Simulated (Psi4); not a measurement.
# CH3BCl (SMILES C[B]Cl): USVWN5/aug-cc-pVDZ

Aim: the vertical ionisation energy of CH3BCl at USVWN5/aug-cc-pVDZ, from 2 runs. 

The calculation is run with Psi4 1.11.

1 further run of the same task is left out (set aside as unsound or not needed).

### Step 1. The molecule

CH3BCl: 6 atoms, total charge 0, spin state doublet. SMILES: `C[B]Cl`. Geometry: relaxed at PBE0-D4/def2-TZVP.

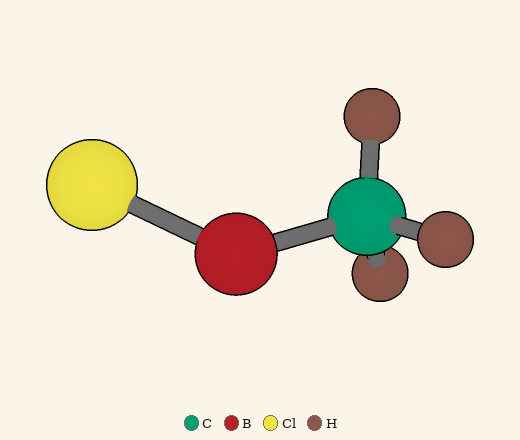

The structure, seen from a chosen angle (carbon teal, boron red, chlorine yellow, hydrogen brown).

### Step 2. Energy and gradient at USVWN5/aug-cc-pVDZ

Contents of ch3bcl.in:

```
memory 2200 MB

molecule system {
  0 2
  C     -0.289900     0.325200    -0.312400
  B      0.195300    -1.059500     0.167700
  Cl     1.467800    -1.355700     1.297800
  H     -1.073500     0.641700     0.390700
  H      0.494200     1.088800    -0.289700
  H     -0.752000     0.295400    -1.300400
  symmetry c1
  no_reorient
  no_com
}

set basis aug-cc-pVDZ
set reference uks
set puream true
set e_convergence 1e-09
set d_convergence 1e-08
set scf_type pk
set dft_radial_points 99
set dft_spherical_points 590
set maxiter 100

energy_value, wavefunction = gradient("scf", dft_functional={"name": "SVWN5", "x_functionals": {"LDA_X": {}}, "c_functionals": {"LDA_C_VWN": {}}}, return_wfn=True)
oeprop(wavefunction, "LOWDIN_CHARGES", "MULLIKEN_CHARGES", "WIBERG_LOWDIN_INDICES", title="SCF")
print_variables()
```

On the command line:

```
$ psi4 ch3bcl.in ch3bcl.out -n 1
```

ch3bcl.out:

```text
[...]
  Running in c1 symmetry.
[...]
  Nuclear repulsion =   76.029351716677780
[...]
  Multiplicity = 2
[...]
  Nalpha       = 16
  Nbeta        = 15
[...]
    Number of basis functions: 100
[...]
   @UKS iter   1:  -522.23660516650023    1.47557e-01   9.92185e-03 ADIIS/DIIS
[...]
   @UKS iter  13:  -522.78129524208236   -9.09495e-13   4.72560e-09 DIIS
[...]
   @S^2 Observed:                7.520249477E-01
[...]
    Orbital Energies [Eh]
    ---------------------
    Alpha Occupied:
       1A   -100.334083     2A     -9.780486     3A     -9.162292
       4A     -7.018985     5A     -7.014184     6A     -7.012051
       7A     -6.492889     8A     -0.786719     9A     -0.654003
      10A     -0.447215    11A     -0.387658    12A     -0.383683
      13A     -0.359826    14A     -0.325534    15A     -0.310962
      16A     -0.161413
    Alpha Virtual:
      17A     -0.098156    18A     -0.016649    19A      0.008800
      20A      0.014013    21A      0.015362    22A      0.032683
      23A      0.045406    24A      0.049755    25A      0.071293
[...]
  @UKS Final Energy:  -522.78129524208236
   => Energetics <=
    Nuclear Repulsion Energy =             76.0293517166777804
    One-Electron Energy =                -871.6887466106761622
    Two-Electron Energy =                 309.4966666030054512
    DFT Exchange-Correlation Energy =     -36.6185669510894414
    Empirical Dispersion Energy =           0.0000000000000000
    VV10 Nonlocal Energy =                  0.0000000000000000
    Total Energy =                       -522.7812952420823649
[...]
 Multipole Moments:
 ------------------------------------------------------------------------------------
     Multipole            Electronic (a.u.)      Nuclear  (a.u.)        Total (a.u.)
 ------------------------------------------------------------------------------------
 L = 1.  Multiply by 2.5417464519 to convert [e a0] to [Debye]
 Dipole X            :        -43.3568467           43.1961157           -0.1607311
 Dipole Y            :         46.5793214          -46.0475234            0.5317980
 Dipole Z            :        -37.5927745           37.4681668           -0.1246077
 Magnitude           :                                                    0.5693598
[...]
  -Total Gradient:
     Atom            X                  Y                   Z
    ------   -----------------  -----------------  -----------------
       1       -0.005883232904     0.013450949905    -0.003406743935
       2        0.003690157816    -0.004003398169     0.003070134142
       3       -0.001969147396     0.000091206268    -0.001767839327
       4        0.007227335792    -0.002539181643    -0.006403774093
       5       -0.008064647586    -0.007447141487    -0.000735167844
       6        0.004994544805     0.000441914211     0.009233773484
[...]
  Mulliken Charges: (a.u.)
   Center  Symbol    Alpha    Beta     Spin     Total
       1     C     2.49441  2.48635  0.00805  1.01924
       2     B     3.02379  2.15898  0.86482 -0.18277
       3    CL     8.52643  8.46231  0.06412  0.01126
       4     H     0.62168  0.61138  0.01030 -0.23306
       5     H     0.69994  0.64068  0.05926 -0.34062
       6     H     0.63375  0.64031 -0.00656 -0.27405
   Total alpha = 16.00000, Total beta = 15.00000, Total charge = -0.00000
  Lowdin Charges: (a.u.)
   Center  Symbol    Alpha    Beta     Spin     Total
[...]
```

Run time: 35 s. Hardware: 1 thread of AMD EPYC 7R43 (Zen 3), shared host; peak memory 0.74 GiB.

### Step 3. The singlet cation, same level

Contents of calc.py:

```python
import psi4

psi4.set_memory(2200000000)
psi4.set_num_threads(1)
psi4.set_output_file('run.log', False)

geom = psi4.geometry("""
1 1
C
B 1 1.543797
Cl 2 1.72746 1 126.06889
H 1 1.099341 2 106.46066 3 -89.20157
H 1 1.094721 4 107.2451 2 -121.46559
H 1 1.091132 5 109.94783 4 115.48294
units angstrom
symmetry c1
no_reorient
no_com
""")

psi4.set_options({
    'basis': 'aug-cc-pVDZ',
    'reference': 'rks',
    'puream': True,
    'e_convergence': 1e-09,
    'd_convergence': 1e-08,
    'scf_type': 'pk',
    'dft_radial_points': 99,
    'dft_spherical_points': 590,
})

result, w = psi4.gradient('scf', dft_functional={"name": "SVWN5", "x_functionals": {"LDA_X": {}}, "c_functionals": {"LDA_C_VWN": {}}}, molecule=geom, return_wfn=True)
print('gradient / Eh bohr^-1')
print(result.np.round(6))
print(f'energy = {w.energy():.10f} Eh')
```

On the command line:

```
$ python calc.py
```

run.log:

```text
[...]
  Running in c1 symmetry.
[...]
  Nuclear repulsion =   76.029339868728272
[...]
  Multiplicity = 1
[...]
  Nalpha       = 15
  Nbeta        = 15
[...]
    Number of basis functions: 100
[...]
   @RKS iter   1:  -522.06026829889618    3.23894e-01   9.01597e-03 ADIIS/DIIS
[...]
   @RKS iter  12:  -522.49084914160187   -2.20552e-11   9.70722e-09 DIIS
[...]
    Orbital Energies [Eh]
    ---------------------
    Doubly Occupied:
       1A   -100.609089     2A    -10.021223     3A     -9.433737
       4A     -7.291936     5A     -7.284396     6A     -7.284171
       7A     -6.822336     8A     -1.045573     9A     -0.888519
      10A     -0.699964    11A     -0.619871    12A     -0.612167
      13A     -0.608154    14A     -0.567099    15A     -0.555101
[...]
  @RKS Final Energy:  -522.49084914160187
   => Energetics <=
    Nuclear Repulsion Energy =             76.0293398687282718
    One-Electron Energy =                -863.6846758636970662
    Two-Electron Energy =                 301.4579618301549999
    DFT Exchange-Correlation Energy =     -36.2934749767879978
    Empirical Dispersion Energy =           0.0000000000000000
    VV10 Nonlocal Energy =                  0.0000000000000000
    Total Energy =                       -522.4908491416018705
[...]
 Multipole Moments:
 ------------------------------------------------------------------------------------
     Multipole            Electronic (a.u.)      Nuclear  (a.u.)        Total (a.u.)
 ------------------------------------------------------------------------------------
 L = 1.  Multiply by 2.5417464519 to convert [e a0] to [Debye]
 Dipole X            :         -0.0781321            0.1274951            0.0493630
 Dipole Y            :         -1.1024667            2.0373909            0.9349242
 Dipole Z            :          5.6572808           -6.5415393           -0.8842585
 Magnitude           :                                                    1.2878016
[...]
  -Total Gradient:
     Atom            X                  Y                   Z
    ------   -----------------  -----------------  -----------------
       1       -0.003394408179    -0.037826001585    -0.030690221251
       2        0.003523867370     0.091956476837     0.018027431135
       3       -0.001083868372    -0.053303361829     0.006153922318
       4       -0.012842373697    -0.001944786812     0.002254674473
       5        0.009603959311     0.011619440403    -0.005739544117
       6        0.004188616733    -0.010490255989     0.009993960149
[...]
```

On the terminal:

```text
gradient / Eh bohr^-1
[[-0.003394 -0.037826 -0.03069 ]
 [ 0.003524  0.091956  0.018027]
 [-0.001084 -0.053303  0.006154]
 [-0.012842 -0.001945  0.002255]
 [ 0.009604  0.011619 -0.00574 ]
 [ 0.004189 -0.01049   0.009994]]
energy = -522.4908491416 Eh
```

It took 25 s on 1 thread of AMD EPYC 7R43 (Zen 3), shared host; peak memory 0.74 GiB.

### Step 4. Results

Level: USVWN5/aug-cc-pVDZ.

| quantity | value |
| --- | --- |
| doublet CH3BCl: total energy | -522.78130 Eh |
| doublet CH3BCl: dipole moment | 1.45 D |
| doublet CH3BCl: HOMO energy (highest over α and β) | -4.39 eV |
| doublet CH3BCl: LUMO energy (lowest over α and β) | -2.82 eV |
| doublet CH3BCl: ⟨S²⟩ | 0.752 |
| doublet CH3BCl: largest force on an atom | 0.775 eV/Å |
| singlet cation: total energy | -522.49085 Eh |
| singlet cation: HOMO energy | -15.11 eV |
| singlet cation: LUMO energy | -11.32 eV |
| singlet cation: HOMO–LUMO gap | 3.78 eV |
| singlet cation: largest force on an atom | 4.822 eV/Å |
| vertical ionisation energy (to the singlet cation) | 7.903 eV |

In words: Removing an electron at fixed nuclei costs 7.90 eV (763 kJ/mol). The largest force (doublet CH3BCl) is 0.78 eV/Å: the shape isn't a stationary point for this species at this level. Only the singlet of the ionised species was computed; a triplet could lie lower. Mulliken charges (doublet CH3BCl) run from -0.34 on H5 to +1.02 on C1; in a basis this large or diffuse they mean little.
